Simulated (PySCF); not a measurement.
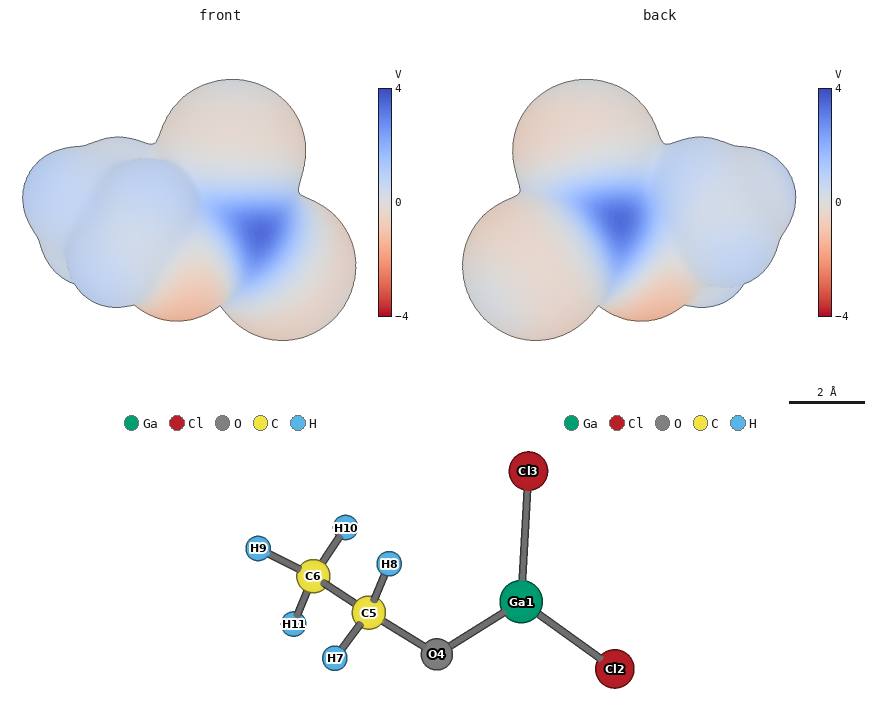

C$_{2}$H$_{5}$Cl$_{2}$GaO (GaCl2(OEt)). The electrostatic potential painted on the density surface at 0.002 e/bohr³, seen from the front and from behind; red is negative and blue positive. The bare structure is drawn below in the same view.

Geometry: PBE0-D3(BJ)/def2-SVP.

The calculation used wB97X-D/def2-SVPD, SCF density, gas phase in PySCF.

```
atom    x (Å)    y (Å)    z (Å)
  Ga   1.1961   1.3199  -0.9502
  Cl   2.9655   1.6595  -2.0604
  Cl  -0.5544   2.4849  -1.3020
   O   1.1771   0.0742   0.2959
   C  -0.0036  -0.2842   0.9836
   C  -0.9337  -1.1142   0.1252
   H   0.3115  -0.8589   1.8710
   H  -0.5361   0.6114   1.3561
   H  -1.8059  -1.4531   0.7050
   H  -1.3084  -0.5253  -0.7280
   H  -0.4100  -1.9997  -0.2653
```

**Which sites attract a positive test charge, and which a negative one?**

A positive charge is drawn to the negative regions and a negative charge to the positive ones. The most negative region (about −1.2 V) lies over O4, the most positive (about +3.3 V) over Ga1. O4 is a likely acceptor of a hydrogen bond.

**How polar is the molecule by this calculation?**

Its dipole moment is 1.81 D.

Time and hardware: the TDDFT wB97X-D/def2-SVPD run behind this (11 atoms in its input) took 51 s on one thread of Arm Neoverse V1, with a peak memory of 0.91 GiB. The host was shared with other jobs.
